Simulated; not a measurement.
# Single-point calculation of Ba

System: Ba (Im-3m, 1 atom in the cell).
Method: DFT r2SCAN, scalar-relativistic, plane waves, PAW, no spin polarisation.

It belongs to a series of runs on one base structure; here: bands on a fine mesh, Fermi surface. Figures and captions count atoms from 1; the log counts them from 0 in places.

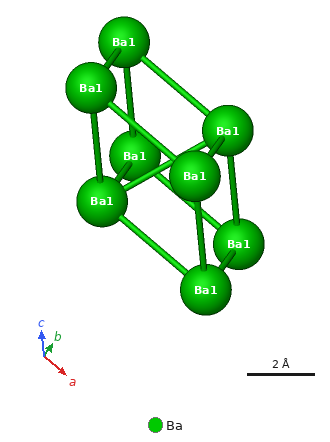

**Figure 1.** The structure as given in the input (ball-and-stick view of the cell of the calculation, seen slightly off an axis; atoms are numbered from 1 in the order of the input). An atom can appear more than once, as a periodic image. Near neighbours in the periodic cell (some may lie outside the picture): Ba has 8 Ba at 4.35 Å.

**Input file**
```yaml
crystal:
  lattice:
    - [-2.5099999471, 2.5099999471, 2.5099999471]
    - [2.5099999471, -2.5099999471, 2.5099999471]
    - [2.5099999471, 2.5099999471, -2.5099999471]
  atoms:
    - { symbol: Ba, position: [0.0, 0.0, 0.0] }
basis:
  ecutwfc: 500
  ecutrho_ratio: 4
kpoints:
  mp_grid: { grid: [10, 10, 10] }
hamiltonian:
  xc: r2scan
scf:
  occupations: { method: gaussian, width: 0.05 }
output:
  forces: true
  stress: true
  eigenvalues: true
  eigenstates:
    nscf_kmesh: { grid: [18, 18, 18] }
    de_dk: true
    e_range: [-2.5, 2.5]
  write_density: true
  write_potential: true
  elf: true
  volumetric_format: npy
```

Run on 4 threads of Arm Neoverse V1, 24 GiB of memory available, shared host.

Launched with:
```bash
dft run input.yaml --threads 4 --pin off --max-ram 9216MiB --backend cpu --events-out ev --progress --plain --runs-dir out
```

**Output**
```
Engine: dft, aarch64-unknown-linux-gnu
Pseudopotentials: kind: paw
Pseudopotential: Ba, paw, valence charge 10, recommended cutoff 500 eV (meta_gga), Ba.paw
Functional definition: r2SCAN
  parameter k0 = 0.174
  parameter k1 = 0.065
  parameter a1 = 4.9479
  exchange = r2scan_x(k0 = k0, k1 = k1, a1 = a1)
  correlation = r2scan_c
Crystal: 1 atoms, lattice volume = 63.253 Å³
Basis set: ecut = 500 eV, 1553 PW (Γ), exchange–correlation on 128×128×128 points (64 copies of the dense FFT grid, shifted against one another)
Bands: 9, of which v1, the nominal top of the filled ones, is band 5 counted from 1 (4 counted from 0)
Symmetry: 48 space group operations
Space group: Im-3m (ITA 229), of the structure as read, at distance tolerance 4.0e-5 Å
k-points: 47 of 1000
Non-local potential: Ba, projectors of the file, l = 0: 3, l = 1: 2, l = 2: 2, l = 3: 2
PAW form: soft (Blöchl's): semilocal exchange-correlation on the pseudo side does not see the compensation charge
PAW frozen core: Ba, regenerated for the run's functional (the file was generated under x = pbe(κ = 0.804, μ = 0.2195149727645171), c = pbe(β = 0.06672455060314922))
PAW one-centre angular grid: Ba, 302 points (default); XC on 160 Gauss nodes
Initial density: superposition of atomic densities (neutral atoms: chi_scale 0, normalization atom), corrected by the library's trained network
Initial wavefunctions: pseudopotential atomic-orbital guess
Functional: x = r2scan, c = r2scan; τ floored in thin density (d = 2e-4 eV/Å³)
SCF iter   1: F=—  HF=-5964.409859 eV  |F-HF|=—  |Δ(HF+E_count)|=         —  Δρ=2.98e-3  dr2=1.06e-2  dr2_τ=1.11e-3  ethr=1.77e-3  ⟨swp⟩=7.7  Hψ=4189  notcnv=0
preconditioner: auto → none  [insulator: Δε(μ)=0.080 eV  Ē_g=3.051 eV  σ=0.050 eV  W_gap=0.70  n_scr=12 (ndim 8)  ℏωp=6.6 eV  f_vac=0.000  D(μ)=1.27/eV (n_scr^D=12)  ε∞_Penn≈5.7]
SCF iter   2: F=—  HF=-5964.456659 eV  |F-HF|=—  |Δ(HF+E_count)|=   4.68e-2  Δρ=1.22e-3  dr2=9.69e-4  dr2_τ=1.66e-4  ethr=1.06e-4  ⟨swp⟩=3.0  Hψ=1283  notcnv=0  defer=2
SCF iter   3: F=—  HF=-5964.457124 eV  |F-HF|=—  |Δ(HF+E_count)|=   4.65e-4  Δρ=4.96e-4  dr2=1.16e-4  dr2_τ=1.11e-5  ethr=9.69e-6  ⟨swp⟩=2.1  Hψ=799  notcnv=0  defer=2
SCF iter   4: F=—  HF=-5964.457291 eV  |F-HF|=—  |Δ(HF+E_count)|=   1.67e-4  Δρ=8.94e-5  dr2=4.70e-6  dr2_τ=2.55e-7  ethr=1.16e-6  ⟨swp⟩=2.0  Hψ=616  notcnv=0  defer=2
SCF iter   5: F=—  HF=-5964.457295 eV  |F-HF|=—  |Δ(HF+E_count)|=   3.81e-6  Δρ=1.02e-5  dr2=6.93e-8  dr2_τ=1.09e-9  ethr=4.70e-8  ⟨swp⟩=2.9  Hψ=662  notcnv=0  defer=2
SCF iter   6: F=—  HF=-5964.457295 eV  |F-HF|=—  |Δ(HF+E_count)|=   5.47e-8  Δρ=1.18e-6  dr2=9.89e-10  dr2_τ=3.11e-11  ethr=6.93e-10  ⟨swp⟩=2.0  Hψ=612  notcnv=0  defer=2
SCF iter   7: F=-5964.457295 eV  HF=-5964.457295 eV  |F-HF|=5.46e-12  |Δ(HF+E_count)|=   1.38e-9  Δρ=1.16e-7  dr2=9.84e-12  dr2_τ=8.13e-13  ethr=1.00e-12  ⟨swp⟩=5.2  Hψ=2208  notcnv=0
SCF 1 converged in 7 iterations: F = -5964.457295 eV  dr2 = 9.84e-12
  greatest PAW one-centre occupation: 0.952 electrons in one spin orbital (limit 2), on the Ba atom at site 0 (counted from 0), in its partial waves of l = 0
```

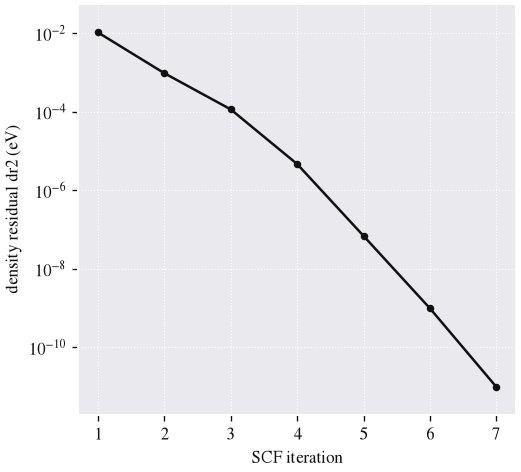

**Figure 2.** Convergence of the self-consistent field: density residual dr2 against the SCF iteration. The residual falls at every step.

```
NSCF: frozen V_eff on 195 k-points
SCF converged after 7 iterations
Free energy (F): -5964.457295 eV
Harris-Foulkes:  -5964.457295 eV  (|F-HF|=5.46e-12)
Internal energy: -5964.455595 eV  (E = F + TS)
E sigma→0 (E₀):  -5964.456445 eV
Entropy (-TS):   -0.001700 eV (-1.700 meV/atom)
Fermi energy:    5.868556 eV
--- Per-component energies (eV) ---
  E_band       = -90.354790
  E_kinetic    = 166.340697
  E_local      = -376.592255  (includes V_loc(G=0)·N_el)
  E_nonlocal   = 55.844671
  E_hartree    = 118.478238
  E_xc         = -155.050828
  E_vxc        = -144.783360  (∫ρ·V_xc dr)
  E_paw        = -5251.597603  (= ΣΔE_a)
  E_vpaw       = -35.314698  (= ΣTr[D̂ρ^β])
  E_aug_tail   = -0.000001  (compensation charges beyond the density's cutoff)
  E_vtau       = 7.193677  (kinetic-family band-sum trace: ∫τ·v_τ [+ j·A + Jᵃ·Aᵃ] dr)
  E_ewald      = -521.948930
  E_core_change = 0.070416  (= ΣΔE_core)
  E_smearing   = -0.001700  (= −TS)
  E_closure    = 0.000000  (closes the sum)
  Σ components = -5964.457295   (vs F -5964.457295, Δ=0.00e0)
--- Forces (eV/Å), atoms counted from 1 ---
  atom   1  Ba    -0.00000000    -0.00000000     0.00000000
  max |Σ_I F_I| component: 3.34e-33 eV/Å
--- Stress (GPa, compression-positive) ---
        0.237300       0.000000       0.000000
       -0.000000       0.237300      -0.000000
        0.000000      -0.000000       0.237300
  P = ⅓ Tr σ = 0.2373 GPa (2.373 kbar)
--- Band table (eV; the first three rows and the last of 47) ---
  k-point 0: bands = ["-24.0177", "-8.5708", "-8.5708", "-8.5708", "3.0212", "8.0135", "8.0135", "8.0135", "9.3533"]
  k-point 1: bands = ["-24.0133", "-8.6189", "-8.5851", "-8.5713", "3.2150", "7.8368", "7.8829", "8.1976", "9.0777"]
  k-point 2: bands = ["-24.0018", "-8.7411", "-8.6220", "-8.5726", "3.7421", "7.3983", "7.4614", "8.7348", "9.0165"]
  k-point 46: bands = ["-23.9380", "-8.8874", "-8.8874", "-8.8874", "5.2633", "5.2633", "10.2330", "10.2330", "10.2330"]
--- Fermi surface from the table of eigenstates, both spin states counted (twice the sheets' area in a run without spin) ---
  How far the three rows differ hints at the mesh's error and does not bound it.
  reading                E - E_F (eV)   area (Å⁻²)  resistivity times mean free path along x, y, z (Ω·m²), under one mean free path over the surface
  by tetrahedra               -0.0098       12.277  2.4901e-15  2.4901e-15  2.4901e-15
  by the states' slopes  not read: the table lacks a row of a band that the level cuts (widen output.eigenstates.e_range, raise output.eigenstates.top_band)
  on every second point       -0.0285       11.498  2.6588e-15  2.6588e-15  2.6588e-15
```

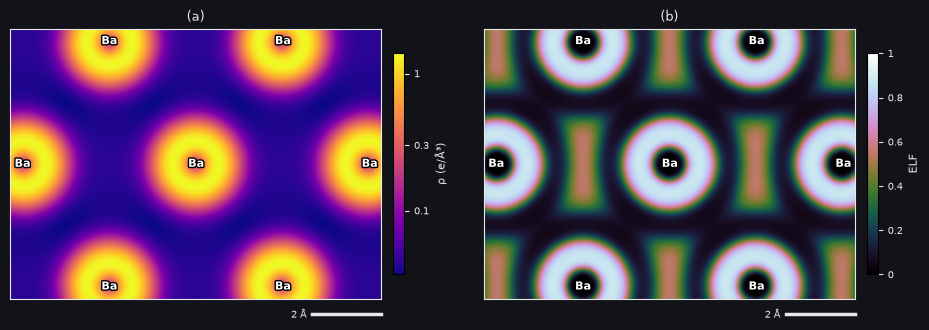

**Figure 3.** (a) valence charge density (pseudo); (b) electron localisation function on the (110) plane of the conventional cell. Ba–Ba (4.35 Å): ρ at the midpoint is about 0.03 e/Å³; the ELF is about 0.05 at the midpoint; no localised pair between them. Away from the nuclei the density in this plane falls to 0.03 e/Å³ at its lowest. The strong features right at Ba lie inside the PAW spheres (semicore, d or f shells) and say nothing about bonding. Core electrons are frozen (PAW), so the fields are smoothed inside the atomic spheres.

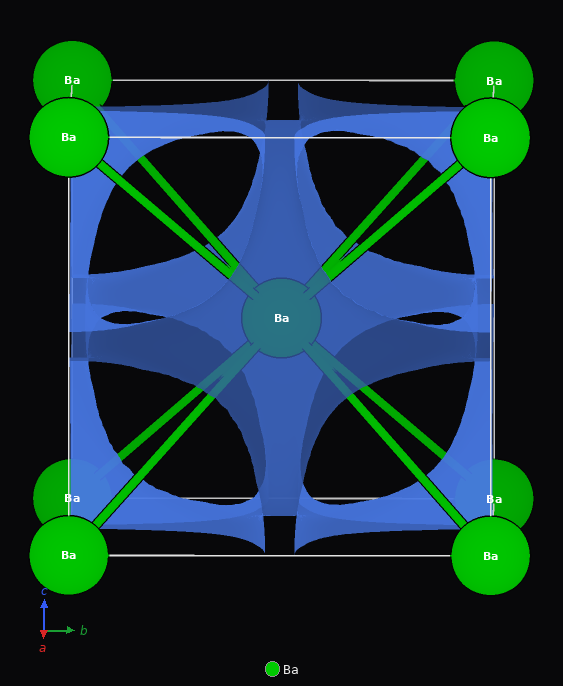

**Figure 4.** Isosurface of the ELF at 0.5 (blue), seen at an oblique angle. Only the valence region is drawn (cores and ρ < 0.01 e/Å³ removed). Sticks mark near contacts. The outline is the cell set on symmetry axes. Values along the shortest contacts: Ba–Ba (4.35 Å): the ELF is about 0.05 at the midpoint; no shared electron pair.

**Results in brief**

```csv
quantity,value
outcome,converged
space group (tolerance 0.01 Å),Im-3m (229)
electrons treated,10
free energy,−5964.4573 eV
Fermi energy,5.869 eV
gap on the k-point mesh,none (metallic)
pressure,0.24 GPa
largest force (length of the vector),under 0.001 eV/Å
wall time,5.2 s (CPU time 18 s)
peak memory,0.48 GiB
```
